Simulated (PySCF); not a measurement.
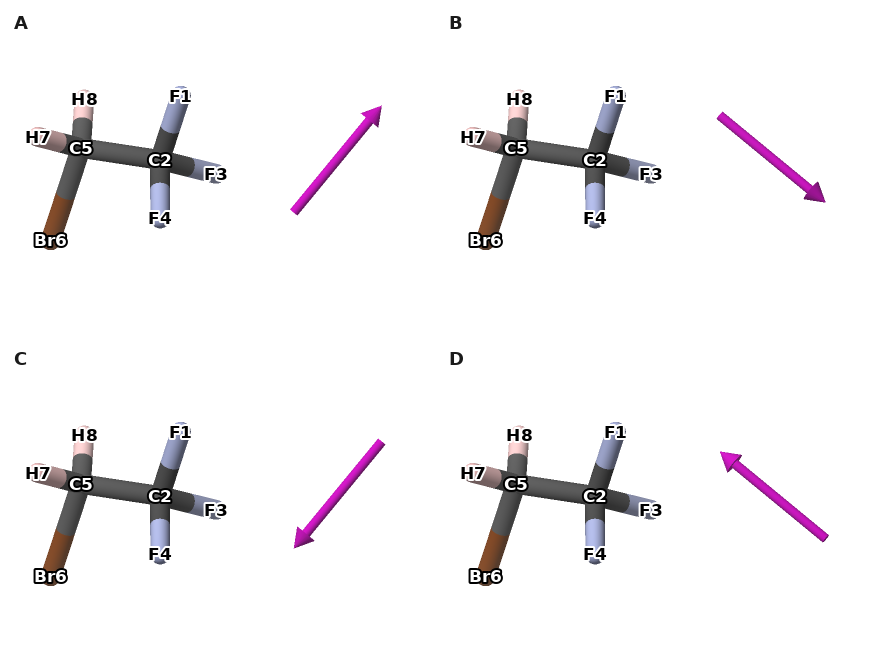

The same molecule four times, each with an arrow. Computed geometry: GFN2-xTB optimisation. No frequency run is at hand to confirm it as a minimum. Method: CAM-B3LYP/def2-SVPD, gas phase (PySCF 2.14.0).

Which arrow points along the dipole moment, from the negative to the positive end?

Answer. D. The dipole moment is 2.02 D; it points from the side of F3, F4 to the side of H7, H8 (the outermost atoms at the two ends).

The geometry is semi-empirical. Around Br such bond lengths and angles can be off by a tenth of an ångström or more and by several degrees, and values that hang on the shape move with them.

The TDDFT CAM-B3LYP/def2-SVPD run behind this (8 atoms in its input) needed 31 s of wall time on one thread (processor not recorded).
